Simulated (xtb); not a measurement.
Geometry relaxation, with input and output: BNH₄ (part 1 of 2)

- system: BNH₄, SMILES BN
- method: GFN1-xTB (xtb 6.7.1 later snapshot)

The geometry comes from this level: PBE0-D4/def2-TZVP.

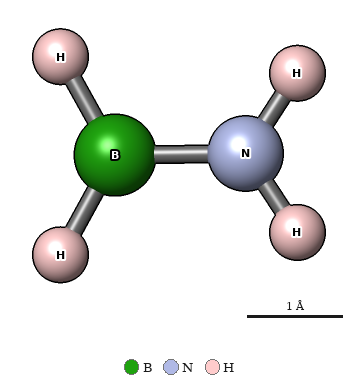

**Figure 1.** The structure as given in the input (ball-and-stick view, seen at a tilt). Bond lengths as drawn: B–H 1.20 Å, B–N 1.38 Å and H–N 1.01 Å.

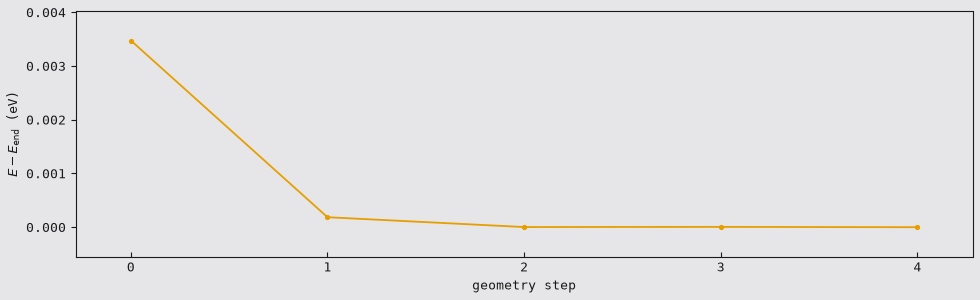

**Figure 2.** Progress of the relaxation, step by step (steps are counted from 0). The largest moves after the best rigid fit, 0.012 Å, are those of H3 and H4. Largest moves by element: H 0.012 Å, B 0.001 Å. N stays in place. Among the contacts that change: B1–H3 1.197 → 1.185 Å. The energy falls by 0.003 eV in 4 geometry steps. (Atoms are counted from 1 in the order of the input.)

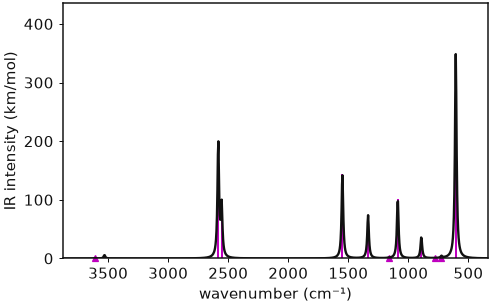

**Figure 3.** Harmonic infrared spectrum, unscaled: sticks (degenerate modes added up, dark ones marked on the axis) with a Lorentzian envelope of 16 cm⁻¹ full width, scaled to the tallest stick. 12 modes from 605 to 3608 cm⁻¹, none imaginary. The strongest line is at 605 cm⁻¹ (349 km/mol). All modes, in cm⁻¹ (km/mol): 605 (349), 724 (3.2), 776 (0.0), 892 (36), 1088 (102), 1162 (0.5), 1336 (74), 1549 (144), 2555 (87), 2583 (196), 3531 (5.9), 3608 (0.7).

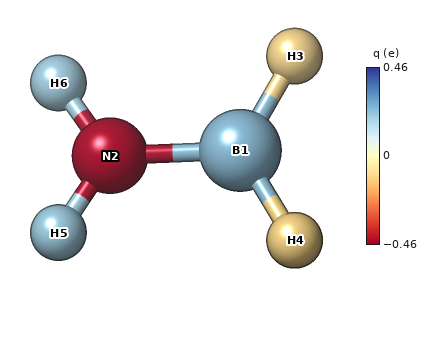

**Figure 4.** Mulliken charges, as the colour of each atom (ball-and-stick view, seen at an oblique angle; atoms are numbered from 1 in the order of the input). By element: B +0.23, N −0.44 and H −0.10 to +0.21 e.

These pictures come from the run below.

Input file (start.xyz):
```
6

B     -0.12820000    -0.67960000    -0.02560000
N      0.14610000     0.67740000     0.01080000
H      0.22580000    -1.36800000     0.88750000
H     -0.71200000    -1.12870000    -0.96920000
H     -0.12160000     1.31370000    -0.72080000
H      0.63200000     1.12140000     0.77130000
```

File input.inp:
```
$chrg 0
$spin 0
$end
```

Command:
```bash
xtb start.xyz --gfn 1 --input input.inp --ohess tight > xtb.out
```

Output:
```
* xtb version 6.7.1
   ID    Z sym.   atoms
    1    5 B      1
    2    7 N      2
    3    1 H      3-6

           -------------------------------------------------
          |                Calculation Setup                |
           -------------------------------------------------

          program call               : xtb start.xyz --gfn 1 --input input.inp --ohess tight
          coordinate file            : start.xyz
          omp threads                :                     1

           -------------------------------------------------
          |                 G F N 1 - x T B                 |
           -------------------------------------------------

      * Hamiltonian:
        H0-scaling (s, p, d)           1.850000    2.250000    2.000000
        zeta-weighting                 0.000000
      * Dispersion:
        s8                             2.400000
        a1                             0.630000
        a2                             5.000000
        s9                             0.000000
      * Repulsion:
        kExp                           1.500000
        rExp                           1.000000
      * Coulomb:
        alpha                          2.000000
        third order                    atomic
        anisotropic                    false
      * Halogen bond correction:
        rad-scale                      1.300000
        damping                        0.440000

          ...................................................
          :                      SETUP                      :
          :.................................................:
          :  # basis functions                  16          :
          :  # atomic orbitals                  16          :
          :  # shells                           12          :
          :  # electrons                        12          :
          :  # halogen bonds                     0          :
          :  max. iterations                   250          :
          :  Hamiltonian                  GFN1-xTB          :
          :  restarted?                      false          :
          :  GBSA solvation                  false          :
          :  PC potential                    false          :
          :  electronic temp.          300.0000000     K    :
          :  accuracy                    1.0000000          :
          :  -> integral cutoff          0.2500000E+02      :
          :  -> integral neglect         0.1000000E-07      :
          :  -> SCF convergence          0.1000000E-05 Eh   :
          :  -> wf. convergence          0.2000000E-04 e    :
          :  Broyden damping             0.4000000          :
          :  net charge                          0          :
          :  unpaired electrons                  0          :
          ...................................................

 iter      E             dE          RMSdq      gap      omega  full diag
   1     -6.8330355 -0.683304E+01  0.744E+00    5.88       0.0  T
   2     -6.8498253 -0.167898E-01  0.435E+00    6.49       1.0  T
   3     -6.8512437 -0.141838E-02  0.102E+00    5.99       1.0  T
   4     -6.8524387 -0.119504E-02  0.335E-01    6.09       1.0  T
   5     -6.8525906 -0.151892E-03  0.273E-02    6.18       1.5  T
   6     -6.8525929 -0.229377E-05  0.907E-03    6.17       4.5  T
   7     -6.8525931 -0.196626E-06  0.182E-03    6.18      22.5  T
   8     -6.8525931 -0.980693E-08  0.781E-05    6.18     522.5  T
   9     -6.8525931 -0.103428E-10  0.201E-05    6.18    2029.9  T

   *** convergence criteria satisfied after 9 iterations ***

         #    Occupation            Energy/Eh            Energy/eV
      -------------------------------------------------------------
         1        2.0000           -0.7579236             -20.6242
         2        2.0000           -0.5693620             -15.4931
         3        2.0000           -0.5668367             -15.4244
         4        2.0000           -0.4797562             -13.0548
         5        2.0000           -0.4424421             -12.0395
         6        2.0000           -0.4348403             -11.8326 (HOMO)
         7                         -0.2078741              -5.6565 (LUMO)
         8                         -0.1214140              -3.3038
         9                         -0.0693676              -1.8876
        10                         -0.0550280              -1.4974
        11                         -0.0280525              -0.7633
       ...                                ...                  ...
        16                          0.5826874              15.8557
      -------------------------------------------------------------
                  HL-Gap            0.2269662 Eh            6.1761 eV
             Fermi-level           -0.3213572 Eh           -8.7446 eV

 SCC (total)                   0 d,  0 h,  0 min,  0.002 sec
 SCC setup                      ...        0 min,  0.000 sec (  2.708%)
 Dispersion                     ...        0 min,  0.000 sec (  1.373%)
 classical contributions        ...        0 min,  0.000 sec (  0.243%)
 integral evaluation            ...        0 min,  0.000 sec ( 20.713%)
 iterations                     ...        0 min,  0.001 sec ( 36.620%)
 molecular gradient             ...        0 min,  0.001 sec ( 33.454%)
 printout                       ...        0 min,  0.000 sec (  4.443%)

         :::::::::::::::::::::::::::::::::::::::::::::::::::::
         ::                     SUMMARY                     ::
         :::::::::::::::::::::::::::::::::::::::::::::::::::::
         :: total energy              -6.764820795974 Eh    ::
         :: gradient norm              0.009119335230 Eh/a0 ::
         :: HOMO-LUMO gap              6.176065714026 eV    ::
         ::.................................................::
         :: SCC energy                -6.852593098910 Eh    ::
         :: -> electrostatic           0.014535395481 Eh    ::
         :: repulsion energy           0.088617923001 Eh    ::
         :: dispersion energy         -0.000845620065 Eh    ::
         :: halogen bond corr.         0.000000000000 Eh    ::
         :: add. restraining           0.000000000000 Eh    ::
         :: total charge              -0.000000000000 e     ::
         :::::::::::::::::::::::::::::::::::::::::::::::::::::

      -----------------------------------------------------------
     |                   =====================                   |
     |                        A N C O P T                        |
     |                   =====================                   |
     |               Approximate Normal Coordinate               |
     |                Rational Function Optimizer                |
      -----------------------------------------------------------

          ...................................................
          :                      SETUP                      :
          :.................................................:
          :   optimization level             tight          :
          :   max. optcycles                   200          :
          :   ANC micro-cycles                  20          :
          :   degrees of freedom                12          :
          :.................................................:
          :   RF solver                   davidson          :
          :   write xtbopt.log                true          :
          :   linear?                        false          :
          :   energy convergence         0.1000000E-05 Eh   :
          :   grad. convergence          0.8000000E-03 Eh/α :
          :   maximum RF displ.          1.0000000          :
          :   Hlow (freq-cutoff)         0.1000000E-01      :
          :   Hmax (freq-cutoff)         5.0000000          :
          :   S6 in model hess.         20.0000000          :
          ...................................................

generating ANC from exact Hessian ...
Using Lindh-Hessian (1995)
 Shifting diagonal of input Hessian by    0.0000000000000000
 Lowest  eigenvalues of input Hessian
    0.000000    0.000000    0.000000    0.000000    0.000000    0.000000
    0.015447    0.021709    0.048186    0.058166    0.068594    0.189280
    0.226966    0.362418    0.731788    0.873042    1.539949    1.774084
 Highest eigenvalues
    0.226966    0.362418    0.731788    0.873042    1.539949    1.774084

........................................................................
.............................. CYCLE    1 ..............................
........................................................................

 iter      E             dE          RMSdq      gap      omega  full diag
   1     -6.8525931 -0.685259E+01  0.472E-08    6.18       0.0  T
   2     -6.8525931  0.000000E+00  0.570E-09    6.18  100000.0  T
   3     -6.8525931 -0.355271E-14  0.178E-09    6.18  100000.0  T
     SCC iter.                  ...        0 min,  0.000 sec
     gradient                   ...        0 min,  0.001 sec
 * total energy  :    -6.7648208 Eh     change       -0.1091571E-11 Eh
   gradient norm :     0.0091193 Eh/α   predicted     0.0000000E+00 (-100.00%)
   displ. norm   :     0.0271844 α      lambda       -0.1976881E-03
   maximum displ.:     0.0201545 α      in ANC's #7, #8, #5, ...

........................................................................
.............................. CYCLE    2 ..............................
........................................................................

 iter      E             dE          RMSdq      gap      omega  full diag
   1     -6.8547480 -0.685475E+01  0.217E-02    6.18       0.0  T
   2     -6.8547482 -0.205134E-06  0.125E-02    6.18       3.3  T
   3     -6.8547482 -0.120139E-07  0.221E-03    6.18      18.5  T
   4     -6.8547482 -0.368149E-08  0.468E-04    6.18      87.2  T
   5     -6.8547482 -0.117431E-09  0.264E-05    6.18    1544.6  T
   6     -6.8547482 -0.892619E-12  0.179E-08    6.18  100000.0  T
     SCC iter.                  ...        0 min,  0.000 sec
     gradient                   ...        0 min,  0.001 sec
 * total energy  :    -6.7649417 Eh     change       -0.1209181E-03 Eh
   gradient norm :     0.0025103 Eh/α   predicted    -0.9891695E-04 ( -18.20%)
   displ. norm   :     0.0070870 α      lambda       -0.1341909E-04
   maximum displ.:     0.0056598 α      in ANC's #7, #8, #9, ...

........................................................................
.............................. CYCLE    3 ..............................
........................................................................

 iter      E             dE          RMSdq      gap      omega  full diag
   1     -6.8552962 -0.685530E+01  0.583E-03    6.18       0.0  T
   2     -6.8552963 -0.507566E-07  0.320E-03    6.18      12.8  T
   3     -6.8552963 -0.294679E-08  0.107E-03    6.18      38.0  T
   4     -6.8552963 -0.882050E-11  0.283E-04    6.18     144.5  T
   5     -6.8552963 -0.353735E-10  0.170E-05    6.18    2404.2  T
   6     -6.8552963 -0.381029E-12  0.128E-08    6.18  100000.0  T
     SCC iter.                  ...        0 min,  0.000 sec
     gradient                   ...        0 min,  0.001 sec
 * total energy  :    -6.7649484 Eh     change       -0.6719880E-05 Eh
   gradient norm :     0.0004469 Eh/α   predicted    -0.6709175E-05 (  -0.16%)
   displ. norm   :     0.0031268 α      lambda       -0.2754768E-06
   maximum displ.:     0.0028669 α      in ANC's #2, #5, #4, ...

........................................................................
.............................. CYCLE    4 ..............................
........................................................................

 iter      E             dE          RMSdq      gap      omega  full diag
   1     -6.8552398 -0.685524E+01  0.146E-03    6.18       0.0  T
   2     -6.8552398 -0.464714E-08  0.438E-04    6.18      93.3  T
   3     -6.8552398 -0.702665E-10  0.219E-04    6.18     186.7  T
   4     -6.8552398  0.159872E-13  0.514E-05    6.18     794.1  T
   5     -6.8552398 -0.164668E-11  0.126E-06    6.18   32385.4  T
     SCC iter.                  ...        0 min,  0.000 sec
     gradient                   ...        0 min,  0.001 sec
 * total energy  :    -6.7649484 Eh     change        0.8359074E-07 Eh
   gradient norm :     0.0002460 Eh/α   predicted    -0.1373058E-06 (-264.26%)
   displ. norm   :     0.0032014 α      lambda       -0.4705191E-06
   maximum displ.:     0.0029552 α      in ANC's #2, #5, #4, ...

........................................................................
.............................. CYCLE    5 ..............................
........................................................................

 iter      E             dE          RMSdq      gap      omega  full diag
   1     -6.8551774 -0.685518E+01  0.135E-03    6.18       0.0  T
   2     -6.8551774 -0.300462E-08  0.455E-04    6.18      89.7  T
   3     -6.8551774 -0.388587E-10  0.222E-04    6.18     183.8  T
   4     -6.8551774  0.995648E-12  0.368E-05    6.18    1108.9  T
   5     -6.8551774 -0.137046E-11  0.170E-07    6.18  100000.0  T
     SCC iter.                  ...        0 min,  0.000 sec
     gradient                   ...        0 min,  0.001 sec
 * total energy  :    -6.7649485 Eh     change       -0.1964062E-06 Eh
   gradient norm :     0.0002845 Eh/α   predicted    -0.2335641E-06 (  18.92%)
   displ. norm   :     0.0010599 α      lambda       -0.1214785E-06
   maximum displ.:     0.0007326 α      in ANC's #5, #2, #8, ...

   *** GEOMETRY OPTIMIZATION CONVERGED AFTER 5 ITERATIONS ***

------------------------------------------------------------------------
 total energy gain   :        -0.0001278 Eh       -0.0802 kcal/mol
 total RMSD          :         0.0134065 a0        0.0071 Å
 total power (kW/mol):        -0.0670819 (step)  -52.2509 (real)
------------------------------------------------------------------------
```

Cost: the xtb run behind this (6 atoms in its input) took 0.07 s (wall time) on one thread of Arm Neoverse V2. The host was shared with other jobs.
